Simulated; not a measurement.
Run report: Si$_{2}$H$_{7}$O, molecular dynamics (part 1 of 4)

- system: Si$_{2}$H$_{7}$O, multiplicity 2
- method: UKS LDA/def2-SVP

It belongs to a series of runs on one base structure; here: dynamics from the highest image of the converged band. Figures and captions count atoms from 1; the log counts them from 0 in places.

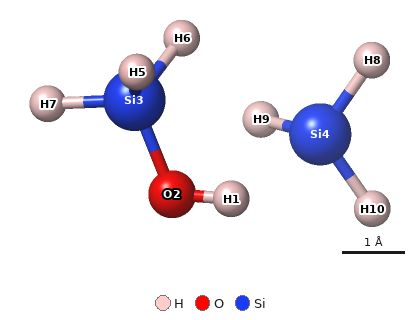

*The input geometry (ball-and-stick view, seen at a tilt; atoms are numbered from 1 in the order of the input).*

Bond lengths as drawn: H–O 0.98 Å, H–Si 1.50 to 1.52 Å and O–Si 1.67 Å.

The input:
```yaml
crystal:
  periodic: [false, false, false]
  atoms:
    - { symbol: H, position_ang: [0.699864, -0.557595, -1.194226] }
    - { symbol: O, position_ang: [1.348617, 0.065265, -0.79685] }
    - { symbol: Si, position_ang: [0.695135, 1.531332, -0.328443] }
    - { symbol: Si, position_ang: [-0.919828, -1.556267, 0.473334] }
    - { symbol: H, position_ang: [0.224905, 2.353569, -1.50292] }
    - { symbol: H, position_ang: [-0.488433, 1.335746, 0.597215] }
    - { symbol: H, position_ang: [1.787848, 2.254, 0.400025] }
    - { symbol: H, position_ang: [-2.391893, -1.238799, 0.431194] }
    - { symbol: H, position_ang: [-0.303419, -1.187659, 1.793037] }
    - { symbol: H, position_ang: [-0.652696, -2.999592, 0.127633] }
magnetization:
  spin_polarized: true
  initial_magnetization: 1
basis:
  gaussian: { orbitals: def2-SVP }
hamiltonian:
  xc: lda
md:
  timestep: 0.5
  n_steps: 200
  ensemble: nve
  temperature: 100.0
  initial_velocities: maxwell_boltzmann
  seed: 3592
```

Command:
```bash
dft run input.yaml --threads 2 --pin off --max-ram 3072MiB --backend cpu --events-out ev --progress --plain --runs-dir out
```

What the program printed:
```
Engine: dft, x86_64-unknown-linux-gnu
Functional definition: SPW92
  exchange = slater_x
  correlation = pw_c
941 factors; their error is unknown
mean field evaluation 1: about -17823.1141 eV, gradient 3.7e1 eV
mean field evaluation 2: about -17779.1913 eV, gradient 1.0e2 eV
mean field evaluation 4: about -17828.3564 eV, gradient 3.3e0 eV
mean field evaluation 8: about -17828.4414 eV, gradient 4.5e-2 eV
mean field evaluation 16: about -17828.3723 eV, gradient 2.5e-5 eV
mean field -17828.37232583 eV, -655.1805984694 hartree, gradient 2.5e-5 eV, S^2 0.751295; 0 other end points of the search recorded, 0 dependent functions left out
the calculation of the forces begins
reference -17828.37236170 eV, -655.1805997876 hartree; 22, 21 occupied and 63, 64 virtual orbitals, 941 factors
md step     0: t =     0.00 fs  T =   100.0 K  F+E_penalty+E_count = -17828.37232583 eV  E_kin = 0.103408 eV  conserved = -17828.26891783 eV  (26 SCF iters)
these checks for a lower state are left out or cut short: starts, cluster_reference, orbital_swaps, neighbouring_geometries, increment
941 factors; their error is unknown
mean field -17828.37104254 eV, -655.1805513094 hartree, gradient 1.0e-5 eV, S^2 0.751294; 0 other end points of the search recorded, 0 dependent functions left out
the calculation of the forces begins
reference -17828.37107839 eV, -655.1805526270 hartree; 22, 21 occupied and 63, 64 virtual orbitals, 941 factors
md step     1: t =     0.50 fs  T =    98.8 K  F+E_penalty+E_count = -17828.37104254 eV  E_kin = 0.102140 eV  conserved = -17828.26890276 eV  (28 SCF iters)
[... from here on the SCF iterations and repeated set-up lines of each step are left out, up to the last step ...]
md step     2: t =     1.00 fs  T =    95.3 K  F+E_penalty+E_count = -17828.36743698 eV  E_kin = 0.098579 eV  conserved = -17828.26885832 eV  (28 SCF iters)
md step     3: t =     1.50 fs  T =    90.3 K  F+E_penalty+E_count = -17828.36222236 eV  E_kin = 0.093424 eV  conserved = -17828.26879801 eV  (28 SCF iters)
md step     4: t =     2.00 fs  T =    84.7 K  F+E_penalty+E_count = -17828.35636320 eV  E_kin = 0.087626 eV  conserved = -17828.26873767 eV  (28 SCF iters)
md step     5: t =     2.50 fs  T =    79.4 K  F+E_penalty+E_count = -17828.35081831 eV  E_kin = 0.082127 eV  conserved = -17828.26869162 eV  (28 SCF iters)
md step     6: t =     3.00 fs  T =    75.1 K  F+E_penalty+E_count = -17828.34631731 eV  E_kin = 0.077649 eV  conserved = -17828.26866865 eV  (22 SCF iters)
md step     7: t =     3.50 fs  T =    72.1 K  F+E_penalty+E_count = -17828.34322471 eV  E_kin = 0.074555 eV  conserved = -17828.26866998 eV  (22 SCF iters)
md step     8: t =     4.00 fs  T =    70.4 K  F+E_penalty+E_count = -17828.34151675 eV  E_kin = 0.072826 eV  conserved = -17828.26869059 eV  (28 SCF iters)
md step     9: t =     4.50 fs  T =    69.8 K  F+E_penalty+E_count = -17828.34086263 eV  E_kin = 0.072142 eV  conserved = -17828.26872063 eV  (28 SCF iters)
md step    10: t =     5.00 fs  T =    69.7 K  F+E_penalty+E_count = -17828.34078037 eV  E_kin = 0.072031 eV  conserved = -17828.26874902 eV  (28 SCF iters)
md step    11: t =     5.50 fs  T =    69.7 K  F+E_penalty+E_count = -17828.34081036 eV  E_kin = 0.072043 eV  conserved = -17828.26876778 eV  (28 SCF iters)
md step    12: t =     6.00 fs  T =    69.5 K  F+E_penalty+E_count = -17828.34064015 eV  E_kin = 0.071865 eV  conserved = -17828.26877524 eV  (28 SCF iters)
md step    13: t =     6.50 fs  T =    69.0 K  F+E_penalty+E_count = -17828.34013147 eV  E_kin = 0.071356 eV  conserved = -17828.26877580 eV  (28 SCF iters)
md step    14: t =     7.00 fs  T =    68.1 K  F+E_penalty+E_count = -17828.33924940 eV  E_kin = 0.070472 eV  conserved = -17828.26877780 eV  (28 SCF iters)
md step    15: t =     7.50 fs  T =    66.9 K  F+E_penalty+E_count = -17828.33794576 eV  E_kin = 0.069159 eV  conserved = -17828.26878699 eV  (28 SCF iters)
md step    16: t =     8.00 fs  T =    65.1 K  F+E_penalty+E_count = -17828.33608309 eV  E_kin = 0.067284 eV  conserved = -17828.26879946 eV  (28 SCF iters)
md step    17: t =     8.50 fs  T =    62.5 K  F+E_penalty+E_count = -17828.33347205 eV  E_kin = 0.064664 eV  conserved = -17828.26880815 eV  (28 SCF iters)
md step    18: t =     9.00 fs  T =    59.2 K  F+E_penalty+E_count = -17828.32999366 eV  E_kin = 0.061192 eV  conserved = -17828.26880207 eV  (28 SCF iters)
md step    19: t =     9.50 fs  T =    55.1 K  F+E_penalty+E_count = -17828.32575440 eV  E_kin = 0.056978 eV  conserved = -17828.26877667 eV  (27 SCF iters)
md step    20: t =    10.00 fs  T =    50.7 K  F+E_penalty+E_count = -17828.32116567 eV  E_kin = 0.052432 eV  conserved = -17828.26873391 eV  (28 SCF iters)
md step    21: t =    10.50 fs  T =    46.6 K  F+E_penalty+E_count = -17828.31690746 eV  E_kin = 0.048224 eV  conserved = -17828.26868358 eV  (23 SCF iters)
md step    22: t =    11.00 fs  T =    43.6 K  F+E_penalty+E_count = -17828.31377611 eV  E_kin = 0.045137 eV  conserved = -17828.26863905 eV  (22 SCF iters)
md step    23: t =    11.50 fs  T =    42.4 K  F+E_penalty+E_count = -17828.31247439 eV  E_kin = 0.043861 eV  conserved = -17828.26861315 eV  (22 SCF iters)
md step    24: t =    12.00 fs  T =    43.3 K  F+E_penalty+E_count = -17828.31341215 eV  E_kin = 0.044798 eV  conserved = -17828.26861387 eV  (22 SCF iters)
md step    25: t =    12.50 fs  T =    46.4 K  F+E_penalty+E_count = -17828.31657833 eV  E_kin = 0.047936 eV  conserved = -17828.26864269 eV  (22 SCF iters)
md step    26: t =    13.00 fs  T =    51.1 K  F+E_penalty+E_count = -17828.32151644 eV  E_kin = 0.052822 eV  conserved = -17828.26869421 eV  (22 SCF iters)
md step    27: t =    13.50 fs  T =    56.7 K  F+E_penalty+E_count = -17828.32741015 eV  E_kin = 0.058653 eV  conserved = -17828.26875725 eV  (22 SCF iters)
md step    28: t =    14.00 fs  T =    62.3 K  F+E_penalty+E_count = -17828.33326029 eV  E_kin = 0.064443 eV  conserved = -17828.26881748 eV  (23 SCF iters)
md step    29: t =    14.50 fs  T =    67.0 K  F+E_penalty+E_count = -17828.33811272 eV  E_kin = 0.069252 eV  conserved = -17828.26886063 eV  (28 SCF iters)
md step    30: t =    15.00 fs  T =    70.0 K  F+E_penalty+E_count = -17828.34128175 eV  E_kin = 0.072405 eV  conserved = -17828.26887687 eV  (28 SCF iters)
md step    31: t =    15.50 fs  T =    71.2 K  F+E_penalty+E_count = -17828.34250417 eV  E_kin = 0.073640 eV  conserved = -17828.26886407 eV  (28 SCF iters)
md step    32: t =    16.00 fs  T =    70.7 K  F+E_penalty+E_count = -17828.34197283 eV  E_kin = 0.073144 eV  conserved = -17828.26882924 eV  (28 SCF iters)
md step    33: t =    16.50 fs  T =    69.1 K  F+E_penalty+E_count = -17828.34023149 eV  E_kin = 0.071446 eV  conserved = -17828.26878522 eV  (22 SCF iters)
md step    34: t =    17.00 fs  T =    66.9 K  F+E_penalty+E_count = -17828.33797173 eV  E_kin = 0.069226 eV  conserved = -17828.26874622 eV  (22 SCF iters)
md step    35: t =    17.50 fs  T =    64.9 K  F+E_penalty+E_count = -17828.33581203 eV  E_kin = 0.067091 eV  conserved = -17828.26872122 eV  (22 SCF iters)
md step    36: t =    18.00 fs  T =    63.3 K  F+E_penalty+E_count = -17828.33415255 eV  E_kin = 0.065440 eV  conserved = -17828.26871210 eV  (23 SCF iters)
md step    37: t =    18.50 fs  T =    62.3 K  F+E_penalty+E_count = -17828.33314778 eV  E_kin = 0.064434 eV  conserved = -17828.26871395 eV  (22 SCF iters)
md step    38: t =    19.00 fs  T =    61.9 K  F+E_penalty+E_count = -17828.33277990 eV  E_kin = 0.064060 eV  conserved = -17828.26871975 eV  (22 SCF iters)
md step    39: t =    19.50 fs  T =    62.1 K  F+E_penalty+E_count = -17828.33296449 eV  E_kin = 0.064240 eV  conserved = -17828.26872490 eV  (22 SCF iters)
md step    40: t =    20.00 fs  T =    62.8 K  F+E_penalty+E_count = -17828.33362207 eV  E_kin = 0.064893 eV  conserved = -17828.26872901 eV  (22 SCF iters)
md step    41: t =    20.50 fs  T =    63.8 K  F+E_penalty+E_count = -17828.33468586 eV  E_kin = 0.065951 eV  conserved = -17828.26873501 eV  (22 SCF iters)
md step    42: t =    21.00 fs  T =    65.1 K  F+E_penalty+E_count = -17828.33605825 eV  E_kin = 0.067312 eV  conserved = -17828.26874656 eV  (22 SCF iters)
md step    43: t =    21.50 fs  T =    66.5 K  F+E_penalty+E_count = -17828.33755261 eV  E_kin = 0.068786 eV  conserved = -17828.26876621 eV  (27 SCF iters)
md step    44: t =    22.00 fs  T =    67.8 K  F+E_penalty+E_count = -17828.33885508 eV  E_kin = 0.070063 eV  conserved = -17828.26879231 eV  (23 SCF iters)
md step    45: t =    22.50 fs  T =    68.4 K  F+E_penalty+E_count = -17828.33953874 eV  E_kin = 0.070716 eV  conserved = -17828.26882263 eV  (22 SCF iters)
md step    46: t =    23.00 fs  T =    68.0 K  F+E_penalty+E_count = -17828.33912305 eV  E_kin = 0.070274 eV  conserved = -17828.26884924 eV  (23 SCF iters)
md step    47: t =    23.50 fs  T =    66.1 K  F+E_penalty+E_count = -17828.33719061 eV  E_kin = 0.068327 eV  conserved = -17828.26886328 eV  (23 SCF iters)
md step    48: t =    24.00 fs  T =    62.5 K  F+E_penalty+E_count = -17828.33352555 eV  E_kin = 0.064669 eV  conserved = -17828.26885614 eV  (29 SCF iters)
md step    49: t =    24.50 fs  T =    57.5 K  F+E_penalty+E_count = -17828.32824302 eV  E_kin = 0.059419 eV  conserved = -17828.26882439 eV  (24 SCF iters)
md step    50: t =    25.00 fs  T =    51.3 K  F+E_penalty+E_count = -17828.32185204 eV  E_kin = 0.053082 eV  conserved = -17828.26877015 eV  (24 SCF iters)
md step    51: t =    25.50 fs  T =    45.0 K  F+E_penalty+E_count = -17828.31521215 eV  E_kin = 0.046508 eV  conserved = -17828.26870452 eV  (23 SCF iters)
md step    52: t =    26.00 fs  T =    39.4 K  F+E_penalty+E_count = -17828.30935596 eV  E_kin = 0.040711 eV  conserved = -17828.26864502 eV  (23 SCF iters)
md step    53: t =    26.50 fs  T =    35.4 K  F+E_penalty+E_count = -17828.30521552 eV  E_kin = 0.036606 eV  conserved = -17828.26860957 eV  (23 SCF iters)
md step    54: t =    27.00 fs  T =    33.6 K  F+E_penalty+E_count = -17828.30334556 eV  E_kin = 0.034737 eV  conserved = -17828.26860887 eV  (23 SCF iters)
md step    55: t =    27.50 fs  T =    34.0 K  F+E_penalty+E_count = -17828.30375880 eV  E_kin = 0.035117 eV  conserved = -17828.26864149 eV  (22 SCF iters)
md step    56: t =    28.00 fs  T =    36.0 K  F+E_penalty+E_count = -17828.30594734 eV  E_kin = 0.037252 eV  conserved = -17828.26869485 eV  (23 SCF iters)
md step    57: t =    28.50 fs  T =    39.0 K  F+E_penalty+E_count = -17828.30907602 eV  E_kin = 0.040325 eV  conserved = -17828.26875122 eV  (23 SCF iters)
md step    58: t =    29.00 fs  T =    42.0 K  F+E_penalty+E_count = -17828.31225660 eV  E_kin = 0.043461 eV  conserved = -17828.26879514 eV  (23 SCF iters)
md step    59: t =    29.50 fs  T =    44.5 K  F+E_penalty+E_count = -17828.31479009 eV  E_kin = 0.045972 eV  conserved = -17828.26881831 eV  (24 SCF iters)
md step    60: t =    30.00 fs  T =    45.9 K  F+E_penalty+E_count = -17828.31630062 eV  E_kin = 0.047480 eV  conserved = -17828.26882037 eV  (23 SCF iters)
md step    61: t =    30.50 fs  T =    46.4 K  F+E_penalty+E_count = -17828.31674561 eV  E_kin = 0.047939 eV  conserved = -17828.26880666 eV  (23 SCF iters)
md step    62: t =    31.00 fs  T =    46.0 K  F+E_penalty+E_count = -17828.31633367 eV  E_kin = 0.047549 eV  conserved = -17828.26878458 eV  (23 SCF iters)
md step    63: t =    31.50 fs  T =    45.1 K  F+E_penalty+E_count = -17828.31540524 eV  E_kin = 0.046641 eV  conserved = -17828.26876378 eV  (23 SCF iters)
md step    64: t =    32.00 fs  T =    44.1 K  F+E_penalty+E_count = -17828.31430792 eV  E_kin = 0.045562 eV  conserved = -17828.26874584 eV  (23 SCF iters)
md step    65: t =    32.50 fs  T =    43.1 K  F+E_penalty+E_count = -17828.31332992 eV  E_kin = 0.044596 eV  conserved = -17828.26873407 eV  (23 SCF iters)
md step    66: t =    33.00 fs  T =    42.5 K  F+E_penalty+E_count = -17828.31266964 eV  E_kin = 0.043944 eV  conserved = -17828.26872564 eV  (23 SCF iters)
md step    67: t =    33.50 fs  T =    42.3 K  F+E_penalty+E_count = -17828.31247009 eV  E_kin = 0.043753 eV  conserved = -17828.26871708 eV  (27 SCF iters)
md step    68: t =    34.00 fs  T =    42.7 K  F+E_penalty+E_count = -17828.31287753 eV  E_kin = 0.044173 eV  conserved = -17828.26870498 eV  (23 SCF iters)
md step    69: t =    34.50 fs  T =    43.9 K  F+E_penalty+E_count = -17828.31409200 eV  E_kin = 0.045402 eV  conserved = -17828.26868951 eV  (23 SCF iters)
md step    70: t =    35.00 fs  T =    46.1 K  F+E_penalty+E_count = -17828.31636034 eV  E_kin = 0.047684 eV  conserved = -17828.26867628 eV  (24 SCF iters)
md step    71: t =    35.50 fs  T =    49.5 K  F+E_penalty+E_count = -17828.31988626 eV  E_kin = 0.051211 eV  conserved = -17828.26867513 eV  (23 SCF iters)
md step    72: t =    36.00 fs  T =    54.1 K  F+E_penalty+E_count = -17828.32467897 eV  E_kin = 0.055984 eV  conserved = -17828.26869502 eV  (23 SCF iters)
md step    73: t =    36.50 fs  T =    59.6 K  F+E_penalty+E_count = -17828.33041659 eV  E_kin = 0.061678 eV  conserved = -17828.26873816 eV  (23 SCF iters)
md step    74: t =    37.00 fs  T =    65.4 K  F+E_penalty+E_count = -17828.33641627 eV  E_kin = 0.067620 eV  conserved = -17828.26879647 eV  (23 SCF iters)
md step    75: t =    37.50 fs  T =    70.5 K  F+E_penalty+E_count = -17828.34176019 eV  E_kin = 0.072907 eV  conserved = -17828.26885284 eV  (23 SCF iters)
md step    76: t =    38.00 fs  T =    74.1 K  F+E_penalty+E_count = -17828.34554926 eV  E_kin = 0.076657 eV  conserved = -17828.26889178 eV  (23 SCF iters)
md step    77: t =    38.50 fs  T =    75.7 K  F+E_penalty+E_count = -17828.34716834 eV  E_kin = 0.078268 eV  conserved = -17828.26890067 eV  (29 SCF iters)
md step    78: t =    39.00 fs  T =    75.0 K  F+E_penalty+E_count = -17828.34647254 eV  E_kin = 0.077595 eV  conserved = -17828.26887766 eV  (28 SCF iters)
md step    79: t =    39.50 fs  T =    72.5 K  F+E_penalty+E_count = -17828.34381803 eV  E_kin = 0.074988 eV  conserved = -17828.26883022 eV  (23 SCF iters)
md step    80: t =    40.00 fs  T =    68.8 K  F+E_penalty+E_count = -17828.33994756 eV  E_kin = 0.071176 eV  conserved = -17828.26877110 eV  (23 SCF iters)
md step    81: t =    40.50 fs  T =    64.9 K  F+E_penalty+E_count = -17828.33578440 eV  E_kin = 0.067068 eV  conserved = -17828.26871601 eV  (23 SCF iters)
md step    82: t =    41.00 fs  T =    61.4 K  F+E_penalty+E_count = -17828.33219577 eV  E_kin = 0.063519 eV  conserved = -17828.26867705 eV  (23 SCF iters)
md step    83: t =    41.50 fs  T =    59.1 K  F+E_penalty+E_count = -17828.32979649 eV  E_kin = 0.061135 eV  conserved = -17828.26866158 eV  (23 SCF iters)
md step    84: t =    42.00 fs  T =    58.2 K  F+E_penalty+E_count = -17828.32883132 eV  E_kin = 0.060161 eV  conserved = -17828.26867062 eV  (22 SCF iters)
md step    85: t =    42.50 fs  T =    58.5 K  F+E_penalty+E_count = -17828.32916084 eV  E_kin = 0.060462 eV  conserved = -17828.26869836 eV  (22 SCF iters)
md step    86: t =    43.00 fs  T =    59.6 K  F+E_penalty+E_count = -17828.33035140 eV  E_kin = 0.061617 eV  conserved = -17828.26873448 eV  (23 SCF iters)
md step    87: t =    43.50 fs  T =    61.0 K  F+E_penalty+E_count = -17828.33183818 eV  E_kin = 0.063071 eV  conserved = -17828.26876725 eV  (23 SCF iters)
md step    88: t =    44.00 fs  T =    62.2 K  F+E_penalty+E_count = -17828.33310781 eV  E_kin = 0.064320 eV  conserved = -17828.26878805 eV  (23 SCF iters)
md step    89: t =    44.50 fs  T =    62.9 K  F+E_penalty+E_count = -17828.33383173 eV  E_kin = 0.065037 eV  conserved = -17828.26879467 eV  (23 SCF iters)
md step    90: t =    45.00 fs  T =    63.0 K  F+E_penalty+E_count = -17828.33389864 eV  E_kin = 0.065107 eV  conserved = -17828.26879203 eV  (23 SCF iters)
md step    91: t =    45.50 fs  T =    62.4 K  F+E_penalty+E_count = -17828.33334051 eV  E_kin = 0.064552 eV  conserved = -17828.26878844 eV  (27 SCF iters)
md step    92: t =    46.00 fs  T =    61.3 K  F+E_penalty+E_count = -17828.33220746 eV  E_kin = 0.063418 eV  conserved = -17828.26878985 eV  (23 SCF iters)
md step    93: t =    46.50 fs  T =    59.7 K  F+E_penalty+E_count = -17828.33047941 eV  E_kin = 0.061683 eV  conserved = -17828.26879591 eV  (23 SCF iters)
md step    94: t =    47.00 fs  T =    57.3 K  F+E_penalty+E_count = -17828.32807742 eV  E_kin = 0.059278 eV  conserved = -17828.26879904 eV  (23 SCF iters)
md step    95: t =    47.50 fs  T =    54.3 K  F+E_penalty+E_count = -17828.32497327 eV  E_kin = 0.056184 eV  conserved = -17828.26878971 eV  (23 SCF iters)
md step    96: t =    48.00 fs  T =    50.8 K  F+E_penalty+E_count = -17828.32132670 eV  E_kin = 0.052563 eV  conserved = -17828.26876404 eV  (23 SCF iters)
md step    97: t =    48.50 fs  T =    47.2 K  F+E_penalty+E_count = -17828.31755574 eV  E_kin = 0.048832 eV  conserved = -17828.26872358 eV  (23 SCF iters)
md step    98: t =    49.00 fs  T =    44.1 K  F+E_penalty+E_count = -17828.31430059 eV  E_kin = 0.045622 eV  conserved = -17828.26867824 eV  (23 SCF iters)
md step    99: t =    49.50 fs  T =    42.2 K  F+E_penalty+E_count = -17828.31227604 eV  E_kin = 0.043635 eV  conserved = -17828.26864069 eV  (22 SCF iters)
md step   100: t =    50.00 fs  T =    42.0 K  F+E_penalty+E_count = -17828.31207339 eV  E_kin = 0.043451 eV  conserved = -17828.26862248 eV  (22 SCF iters)
md step   101: t =    50.50 fs  T =    43.9 K  F+E_penalty+E_count = -17828.31397747 eV  E_kin = 0.045347 eV  conserved = -17828.26863082 eV  (22 SCF iters)
md step   102: t =    51.00 fs  T =    47.6 K  F+E_penalty+E_count = -17828.31785490 eV  E_kin = 0.049189 eV  conserved = -17828.26866597 eV  (22 SCF iters)
md step   103: t =    51.50 fs  T =    52.6 K  F+E_penalty+E_count = -17828.32314916 eV  E_kin = 0.054428 eV  conserved = -17828.26872134 eV  (22 SCF iters)
md step   104: t =    52.00 fs  T =    58.2 K  F+E_penalty+E_count = -17828.32898634 eV  E_kin = 0.060203 eV  conserved = -17828.26878369 eV  (23 SCF iters)
md step   105: t =    52.50 fs  T =    63.4 K  F+E_penalty+E_count = -17828.33437691 eV  E_kin = 0.065538 eV  conserved = -17828.26883860 eV  (27 SCF iters)
md step   106: t =    53.00 fs  T =    67.3 K  F+E_penalty+E_count = -17828.33845773 eV  E_kin = 0.069587 eV  conserved = -17828.26887123 eV  (28 SCF iters)
md step   107: t =    53.50 fs  T =    69.5 K  F+E_penalty+E_count = -17828.34071724 eV  E_kin = 0.071844 eV  conserved = -17828.26887291 eV  (28 SCF iters)
md step   108: t =    54.00 fs  T =    69.9 K  F+E_penalty+E_count = -17828.34112269 eV  E_kin = 0.072277 eV  conserved = -17828.26884616 eV  (28 SCF iters)
```

The LDA/def2-SVP dynamics run behind this (10 atoms in its input) needed 2.1 min on 2 threads of AMD EPYC 9R14 (Zen 4), with a peak memory of 0.16 GiB. The host was shared with other jobs. The program was a development build.
